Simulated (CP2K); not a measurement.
**AM1 run of CH3BOS (SMILES OB1CS1)**

Aim: the vertical singlet–triplet gap of CH3BOS at AM1, from 2 runs. 

Program for the calculation: CP2K 2026.2.

4 further runs of the same task are left out: 1 that didn't finish, 3 set aside as unsound or not needed.

## Step 1: Starting point

CH3BOS: 7 atoms, total charge 0, spin state singlet. SMILES: `OB1CS1`. The shape is that of a GFN2-xTB optimisation. This is one conformer, not always the lowest.

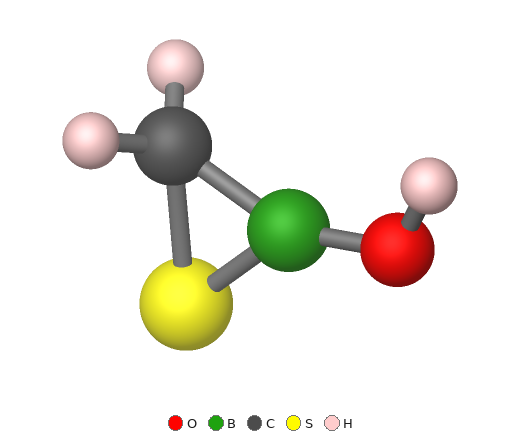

Viewed from a chosen angle; oxygen red, boron green, carbon dark grey, sulfur yellow, hydrogen pink.

## Step 2: Energy and gradient at AM1

File gas.inp:

```
&GLOBAL
  PROJECT_NAME gas
  RUN_TYPE ENERGY_FORCE
  PRINT_LEVEL MEDIUM
&END GLOBAL
&FORCE_EVAL
  METHOD Quickstep
  &DFT
    CHARGE 0
    MULTIPLICITY 1
    &QS
      METHOD AM1
      EPS_DEFAULT 1.0E-10
      &SE
        &COULOMB
          CUTOFF [angstrom] 50
          RC_RANGE [angstrom] 0
        &END COULOMB
        &EXCHANGE
          CUTOFF [angstrom] 50
          RC_RANGE [angstrom] 0
        &END EXCHANGE
      &END SE
    &END QS
    ! cluster boundary conditions
    &POISSON
      PERIODIC NONE
      POISSON_SOLVER ANALYTIC
    &END POISSON
    &SCF
      SCF_GUESS ATOMIC
      EPS_SCF 1.0E-07
      MAX_SCF 150
      ADDED_MOS 4
      &DIAGONALIZATION
        ALGORITHM STANDARD
      &END DIAGONALIZATION
      &MIXING
        METHOD DIRECT_P_MIXING
        ALPHA 0.4
      &END MIXING
    &END SCF
    &PRINT
      &MOMENTS
        PERIODIC F
        REFERENCE COM
        MAX_MOMENT 1
      &END MOMENTS
      &MO ON
        ENERGIES T
        OCCUPATION_NUMBERS T
        NDIGITS 6
        &EACH
          QS_SCF 0
        &END EACH
        ADD_LAST NUMERIC
      &END MO
      &HIRSHFELD OFF
      &END HIRSHFELD
    &END PRINT
  &END DFT
  ! atoms, cell and kinds
  &SUBSYS
    ! box in angstrom
    &CELL
      ABC [angstrom] 19.1 19.3 18.7
      PERIODIC NONE
    &END CELL
    &COORD
      O     -1.349920     0.678120    -1.009680
      B     -0.443390    -0.072590    -0.404960
      C      0.730570    -0.220050     0.581210
      S      0.107150    -1.732940    -0.322530
      H     -1.386420     1.614710    -0.814370
      H      0.590440    -0.292730     1.652490
      H      1.751580     0.025480     0.317850
    &END COORD
    &TOPOLOGY
      &CENTER_COORDINATES
      &END CENTER_COORDINATES
    &END TOPOLOGY
  &END SUBSYS
  &PRINT
    &FORCES ON
    &END FORCES
  &END PRINT
&END FORCE_EVAL
```

Command:

```console
$ OMP_NUM_THREADS=1 cp2k.psmp -i gas.inp > gas.out 2>&1
```

Output:

```text
CP2K| version string:                                       CP2K version 2026.2
[...]
 GLOBAL| Method name                                                        CP2K
[...]
 GLOBAL| Run type                                                   ENERGY_FORCE
[...]
                             - Atoms:                                          7
[...]
                             - Spherical basis functions:                     19
[...]
 Number of electrons:                                                         22
[...]
     1 P_Mix/Diag. 0.40E+00    0.0     0.77390635       -22.5458109235 -2.25E+01
[...]
    19 DIIS/Diag.  0.77E-07    0.0     0.00000008       -27.7125776863 -4.01E-13
  *** SCF run converged in    19 steps ***
  Core-core repulsion energy [eV]:                           1180.34115929905124
  Core Hamiltonian energy [eV]:                             -1213.63786033114116
  Two-electron integral energy [eV]:                        -1441.60177608692470
  Electronic energy [eV]:                                   -1934.43874837460362
  Total energy [eV]:                                         -754.09758907555249
  Atomic reference energy [eV]:                               752.08922057874156
  Heat of formation [kcal/mol]:                               -46.31408145424212
[...]
 SE_DIPOLE| Moment [Debye]         -0.12855019      -3.26828853      -0.89586344
 SE_DIPOLE| Derivative [a.u.]       0.00000000       0.00000000       0.00000000
 ENERGY| Total FORCE_EVAL ( QS ) energy [hartree]            -27.712577686263558
 FORCES| Atomic forces [hartree/bohr]
 FORCES|   Atom     x               y               z               |f|
 FORCES|      1 -6.40859057E-04 -2.20557560E-02 -5.97962345E-03   2.28609486E-02
 FORCES|      2 -1.79021609E-03  1.36663636E-02  2.08062566E-03   1.39392744E-02
 FORCES|      3 -7.78262681E-03 -1.57261988E-02 -1.04222303E-02   2.04084662E-02
 FORCES|      4 -4.47143135E-03  6.97621442E-03 -2.30161349E-03   8.59992387E-03
 FORCES|      5  1.44822606E-02  2.09649467E-04  1.25650896E-02   1.91744961E-02
 FORCES|      6 -6.73711715E-03  6.58422573E-03  9.82300879E-03   1.36100065E-02
 FORCES|      7  6.93998990E-03  1.03455016E-02 -5.76525681E-03   1.37270189E-02
 FORCES| Sum    -2.01227923E-16 -7.07767178E-16  1.83880688E-16
 FORCES| Total atomic force                                       7.58445228E-16
[...]
```

Wall time 0.26 s (1 thread of Arm Neoverse V1, shared host).

## Step 3: The triplet at the same level

File qs.inp:

```
&GLOBAL
   PROJECT_NAME qs
   RUN_TYPE ENERGY_FORCE
   PRINT_LEVEL MEDIUM
&END GLOBAL
&FORCE_EVAL
   METHOD Quickstep
   &DFT
      CHARGE 0
      MULTIPLICITY 3
      UKS T
      &QS
         METHOD AM1
         EPS_DEFAULT 1.0E-10
         &SE
            &COULOMB
               CUTOFF [angstrom] 50
               RC_RANGE [angstrom] 0
            &END COULOMB
            &EXCHANGE
               CUTOFF [angstrom] 50
               RC_RANGE [angstrom] 0
            &END EXCHANGE
         &END SE
      &END QS
      &POISSON
         PERIODIC NONE
         POISSON_SOLVER ANALYTIC
      &END POISSON
      &SCF
         SCF_GUESS ATOMIC
         EPS_SCF 1.0E-07
         MAX_SCF 150
         ADDED_MOS 4
         &DIAGONALIZATION
            ALGORITHM STANDARD
         &END DIAGONALIZATION
         &MIXING
            METHOD DIRECT_P_MIXING
            ALPHA 0.4
         &END MIXING
      &END SCF
      ! extra output
      &PRINT
         &MOMENTS
            PERIODIC F
            REFERENCE COM
            MAX_MOMENT 1
         &END MOMENTS
         &MO ON
            ENERGIES T
            OCCUPATION_NUMBERS T
            NDIGITS 6
            &EACH
               QS_SCF 0
            &END EACH
            ADD_LAST NUMERIC
         &END MO
         &HIRSHFELD OFF
         &END HIRSHFELD
      &END PRINT
   &END DFT
   ! atoms, cell and kinds
   &SUBSYS
      ! box in angstrom
      &CELL
         ABC [angstrom] 19.1 19.3 18.7
         PERIODIC NONE
      &END CELL
      &COORD
         O     -1.349920     0.678120    -1.009680
         B     -0.443390    -0.072590    -0.404960
         C      0.730570    -0.220050     0.581210
         S      0.107150    -1.732940    -0.322530
         H     -1.386420     1.614710    -0.814370
         H      0.590440    -0.292730     1.652490
         H      1.751580     0.025480     0.317850
      &END COORD
      &TOPOLOGY
         &CENTER_COORDINATES
         &END CENTER_COORDINATES
      &END TOPOLOGY
   &END SUBSYS
   &PRINT
      &FORCES ON
      &END FORCES
   &END PRINT
&END FORCE_EVAL
```

Command:

```console
$ OMP_NUM_THREADS=1 cp2k.psmp -i qs.inp > qs.out 2>&1
```

Output:

```text
CP2K| version string:                                       CP2K version 2026.2
[...]
 GLOBAL| Method name                                                        CP2K
[...]
 GLOBAL| Run type                                                   ENERGY_FORCE
[...]
                             - Atoms:                                          7
[...]
                             - Spherical basis functions:                     19
[...]
 Number of electrons:                                                         12
[...]
     1 P_Mix/Diag. 0.40E+00    0.0     0.53873946       -22.5458109235 -2.25E+01
[...]
   111 DIIS/Diag.  0.79E-07    0.0     0.00000009       -27.5990053238 -1.78E-13
  *** SCF run converged in   111 steps ***
  Core-core repulsion energy [eV]:                           1180.34115929905124
  Core Hamiltonian energy [eV]:                             -1212.91810299402368
  Two-electron integral energy [eV]:                        -1436.86036846149682
  Electronic energy [eV]:                                   -1931.34828722477232
  Total energy [eV]:                                         -751.00712792572108
  Atomic reference energy [eV]:                               752.08922057874156
  Heat of formation [kcal/mol]:                                24.95365136060021
[...]
 SE_DIPOLE| Moment [Debye]         -0.83520205      -3.28362582      -1.51860070
 SE_DIPOLE| Derivative [a.u.]       0.00000000       0.00000000       0.00000000
 ENERGY| Total FORCE_EVAL ( QS ) energy [hartree]            -27.599005323824354
 FORCES| Atomic forces [hartree/bohr]
 FORCES|   Atom     x               y               z               |f|
 FORCES|      1  2.11603315E-02 -1.39592181E-02  1.48965086E-02   2.94028122E-02
 FORCES|      2 -9.64710800E-02  5.15410041E-02 -7.14799622E-02   1.30661889E-01
 FORCES|      3  4.73118593E-02 -7.51480512E-02  2.34025213E-02   9.18331074E-02
 FORCES|      4  2.90850618E-02  1.19215146E-02  2.81575551E-02   4.22008441E-02
 FORCES|      5  4.25202989E-03  1.68764920E-03  4.11812723E-03   6.15523273E-03
 FORCES|      6 -1.11452082E-02  9.62497264E-03  1.01538966E-02   1.78873525E-02
 FORCES|      7  5.80700564E-03  1.43321287E-02 -9.24864656E-03   1.80185652E-02
 FORCES| Sum     2.35922393E-16  8.18789481E-16 -1.90819582E-17
 FORCES| Total atomic force                                       8.52314326E-16
[...]
```

Run time: 0.53 s. Hardware: 1 thread of Arm Neoverse V1, shared host.

## Step 4: Summary of results

At AM1:

| quantity | value |
| --- | --- |
| singlet: total energy | -27.71258 Eh |
| singlet: dipole moment | 3.39 D |
| singlet: HOMO energy | -9.27 eV |
| singlet: LUMO energy | 0.16 eV |
| singlet: HOMO–LUMO gap | 9.43 eV |
| singlet: heat of formation at this unrelaxed shape | -46.3 kcal/mol |
| singlet: largest force on an atom | 1.176 eV/Å |
| triplet: total energy | -27.59901 Eh |
| triplet: dipole moment | 3.71 D |
| triplet: HOMO energy (highest over α and β) | -7.78 eV |
| triplet: LUMO energy (lowest over α and β) | -2.99 eV |
| triplet: heat of formation at this unrelaxed shape | 25.0 kcal/mol |
| triplet: largest force on an atom | 6.719 eV/Å |
| vertical energy of the triplet above the singlet | 3.090 eV |

In words: At this shape the triplet lies 3.09 eV (71 kcal/mol) above the singlet. The largest force (singlet) is 1.18 eV/Å: the shape isn't a stationary point for this species at this level.
